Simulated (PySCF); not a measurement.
**C3H7FOSi (SMILES C=CCO[SiH2]F): density, localisation and related maps**

```xyz
13

C     2.0794   -0.2644   -0.6229
C     1.6045    0.2283    0.5041
C     0.1594    0.2029    0.9045
O    -0.6371   -0.4383   -0.0515
Si   -2.1531   -0.2276   -0.5306
F    -2.3793    1.3089   -0.9644
H     3.1262   -0.2183   -0.8673
H     1.4285   -0.7339   -1.3402
H     2.2481    0.7025    1.2331
H    -0.1835    1.2344    1.0615
H     0.0576   -0.3287    1.8620
H    -3.1527   -0.4139    0.5096
H    -2.2025   -1.0513   -1.7154
```

Geometry: GFN2-xTB.

Theory: wB97X-D/def2-SVPD, SCF density, gas phase (PySCF).

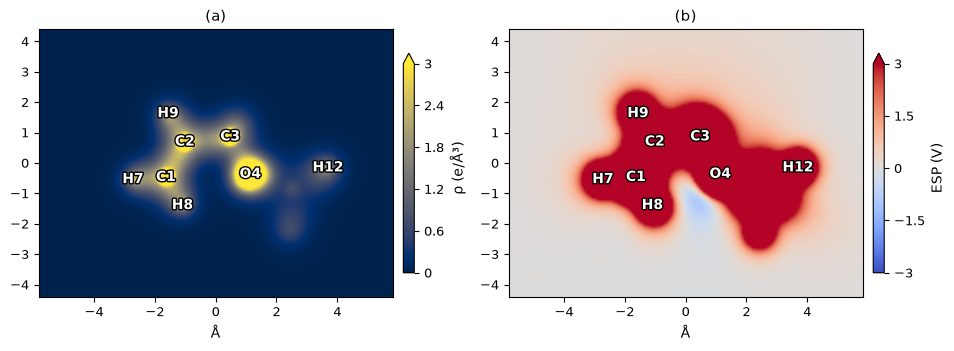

Figure 1. (a) electron density; (b) molecular electrostatic potential on the plane of atoms C2, C1 and H7.

Question: Interpret the plot.

Answer: The plane passes through C, O and H nuclei.
C–C (1.32 Å): ρ at the midpoint is about 2.3 e/Å³.
C–O (1.40 Å): ρ at the midpoint is about 2.1 e/Å³, with its minimum of 1.7 e/Å³ about 0.5 Å from C.
C–H (1.08 Å): ρ at the midpoint is about 2 e/Å³.
C–C (1.50 Å): ρ at the midpoint is about 1.8 e/Å³.
In this plane, outside the dense part of the molecule, the potential is most negative (−0.9 V) near O4.

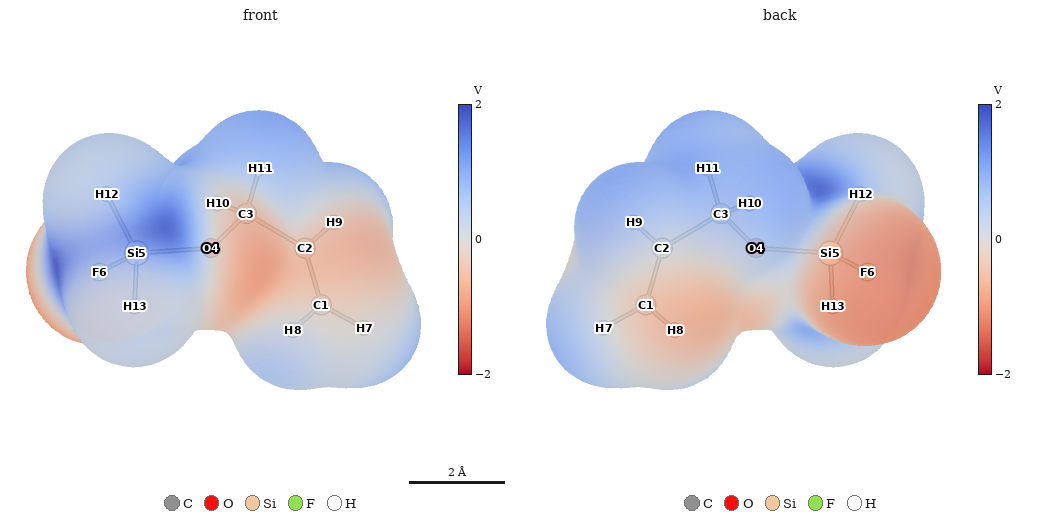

Figure 2. The electrostatic potential painted on the density surface at 0.002 e/bohr³, seen from the front and from behind; red is negative and blue positive.

Question: Which sites attract a positive test charge, and which a negative one?

Answer: A positive charge is drawn to the negative regions and a negative charge to the positive ones. The most negative region (about −1.1 V) lies over F6, the most positive (about +1.7 V) over Si5.

Question: What dipole moment does the calculation give?

Answer: Its dipole moment is 1.60 D.

The TDDFT wB97X-D/def2-SVPD run behind this (13 atoms in its input) took 55 s (wall time) on one thread of Arm Neoverse N1, with a peak memory of 0.82 GiB. The host was shared, so the time is rough.
